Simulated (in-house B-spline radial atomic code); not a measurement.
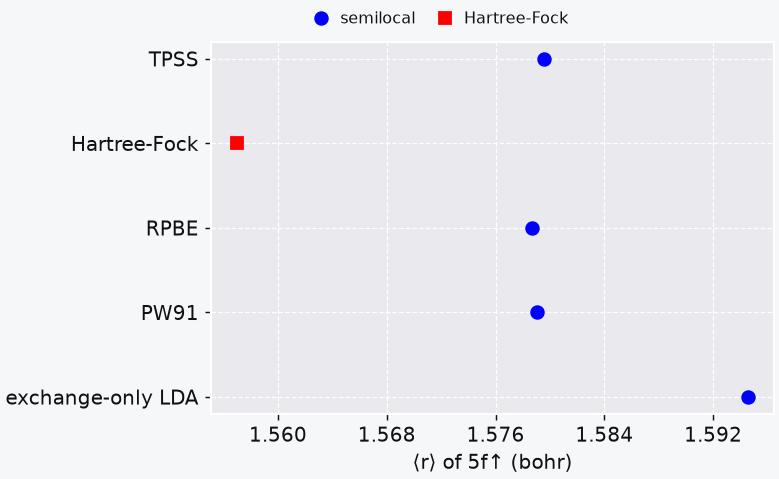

System: Th³⁺ (Z = 90, 87 electrons), configuration [Rn] 5f1 (high spin). All runs are scalar-relativistic, spin-polarised and spherical, computed with an in-house B-spline radial code (spin-free X2C). Hartree-Fock is the average over the configuration. The plot shows the mean radius (bohr) of the 5f up orbital by 5 methods.

> Rank the methods.

The most compact is Hartree-Fock (1.557) and the most diffuse exchange-only LDA (1.595), a spread of 2.4 %. In order (bohr): Hartree-Fock (1.557), RPBE (1.579), PW91 (1.579), TPSS (1.580), exchange-only LDA (1.595).

Timing: 5 timed runs behind this took 0.2 to 0.66 s of wall time each (median 0.4 s), on one thread (processor not recorded).
